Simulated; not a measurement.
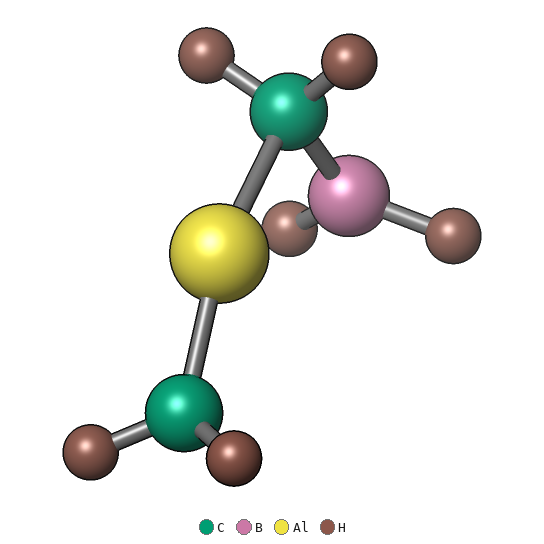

Computed geometry: PBE0-D4/def2-TZVP optimisation. No frequency run is at hand to confirm it as a minimum. Method: RKS PBE0-D4/def2-TZVPP.

What does the calculation give?

The species is C₂H₆AlB.
- HOMO energy (Kohn–Sham orbital): −5.62 eV
- LUMO energy (Kohn–Sham orbital): −1.90 eV
- HOMO–LUMO gap: 3.72 eV
- dispersion correction: −14.6 kJ/mol

Time and hardware: the PBE0-D4/def2-TZVPP run behind this (10 atoms in its input) took 8.1 s of wall time on 2 threads of Intel Xeon Platinum 8259CL. The host was shared, and the program was a development build.
